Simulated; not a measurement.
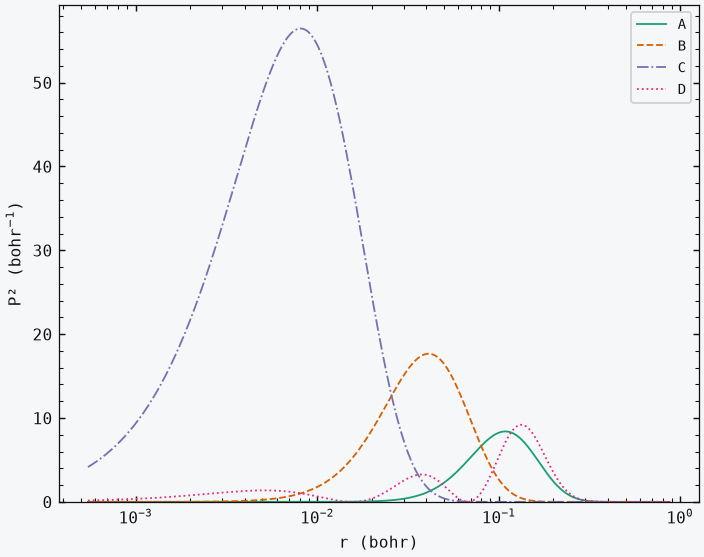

The U⁶⁹⁺ ion in the configuration [Ar] 3d4 4d1. The calculation used the in-house radial solver at this level: scalar-relativistic Kohn-Sham, PBE, spin-unpolarised, spherical densities, point nucleus.

The plot shows the radial probability densities P² of 1s, 2p, 3d and 3s.

Which curve belongs to which orbital?

Answer. A is 3d; B is 2p; C is 1s; D is 3s. 1s: outer maximum at 0.00811 bohr, ⟨r⟩ = 0.0136 bohr, 0 nodes, eigenvalue −121.4 keV; 2p: outer maximum at 0.0411 bohr, ⟨r⟩ = 0.0530 bohr, 0 nodes, eigenvalue −23.25 keV; 3d: outer maximum at 0.109 bohr, ⟨r⟩ = 0.129 bohr, 0 nodes, eigenvalue −8342 eV; 3s: outer maximum at 0.133 bohr, ⟨r⟩ = 0.142 bohr, 2 nodes, eigenvalue −10.17 keV.

Run time: the run behind this took 0.09 s on one thread (processor not recorded).
